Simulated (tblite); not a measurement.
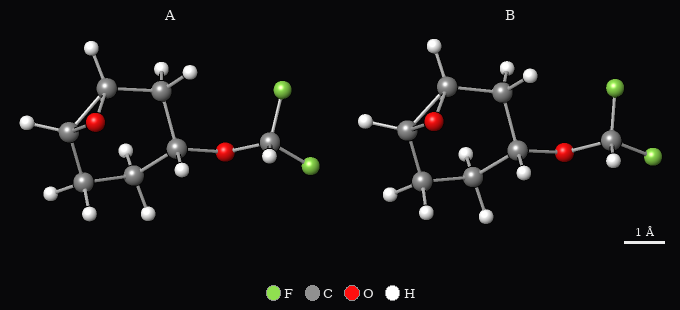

Two geometries of C7H10F2O2, drawn at one scale. One is the start of a relaxation, the other its converged end. Style: ball-and-stick. Shown at a tilt.

The calculation used GFN2-xTB geometry optimisation, gas phase in tblite. 

### Which one is relaxed?

Structure A is the relaxed one. An F atom moves most after the best rigid fit: 0.29 Å. Largest moves by element: F 0.29 Å, H 0.18 Å, C 0.09 Å, O 0.05 Å. Among the contacts that change: C–O 1.410 → 1.340 Å, C–C 1.498 → 1.467 Å, C–O 1.432 → 1.404 Å, C–C 1.490 → 1.517 Å. Among the angles between lasting bonds that change: F–C–H 111.4° → 106.6°, O–C–H 117.8° → 113.7°, C–C–O 113.7° → 117.3°. After 68 geometry steps the energy has fallen by 23.9 kJ/mol.

Cost: the GFN2-xTB geometry optimisation behind this (21 atoms in its input) took 0.55 s on one thread of Arm Neoverse V1, with a peak memory of 0.18 GiB. The host was shared with other jobs.
